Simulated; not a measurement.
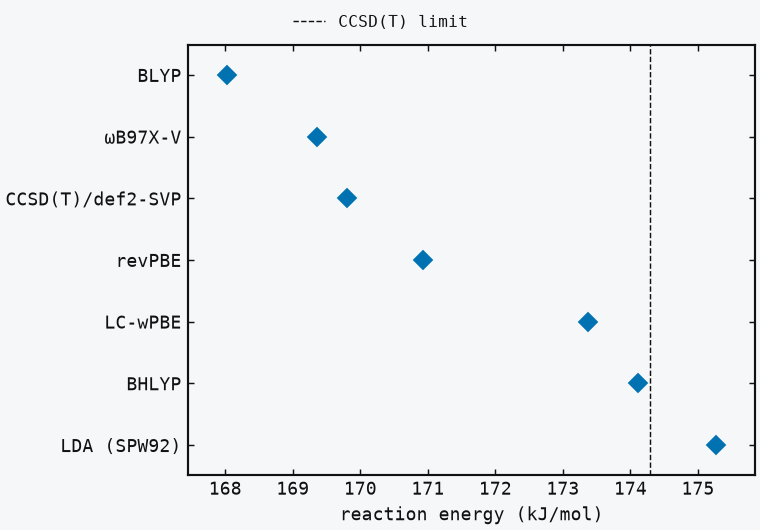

Electronic reaction energy of AlHSeCl₂ ([Cl][Al]([Cl])[SeH]) + CH₃FZn ([CH3][Zn][F]) → CH₃FSeZn ([F][Zn][CH2][SeH]) + AlHCl₂ ([Cl][AlH][Cl]) (SMILES in brackets) at several levels (functionals in def2-TZVPP unless a basis is named), isolated molecules at PBE0-D4 triple-zeta geometries, minima by their frequencies, no zero-point or thermal terms. The line is frozen-core CCSD(T) at the basis limit (MP2 extrapolated from triple and quadruple zeta, plus CCSD(T) less MP2 in a smaller set). Choice of cores on heavy atoms: Zn/Cu 3s3p. No dispersion term is added to BLYP, revPBE, LC-wPBE and BHLYP. The distance of CCSD(T)/def2-SVP to the limit includes basis error.

What do zero-point energy and temperature add?

Answer. Zero-point change −7.2 kJ/mol; at 298.15 K and 1 bar the CCSD(T) limit plus thermal terms gives an enthalpy of reaction of 166.0 and a free energy of 164.6 kJ/mol (harmonic PBE0-D4 modes, ideal gas).

Give the values.

Answer.
| level | kJ/mol | less CCSD(T) limit |
| --- | --- | --- |
| BLYP | 168.0 | −6.3 |
| ωB97X-V | 169.4 | −4.9 |
| CCSD(T)/def2-SVP | 169.8 | −4.5 |
| revPBE | 170.9 | −3.4 |
| LC-wPBE | 173.4 | −0.9 |
| BHLYP | 174.1 | −0.2 |
| LDA (SPW92) | 175.3 | 1.0 |
| CCSD(T) limit | 174.3 | 0.0 |

Note: no scalar relativity up to krypton; outer-core shells are correlated without core-valence functions, which makes the correlated values less sure; one conformer of each flexible molecule.
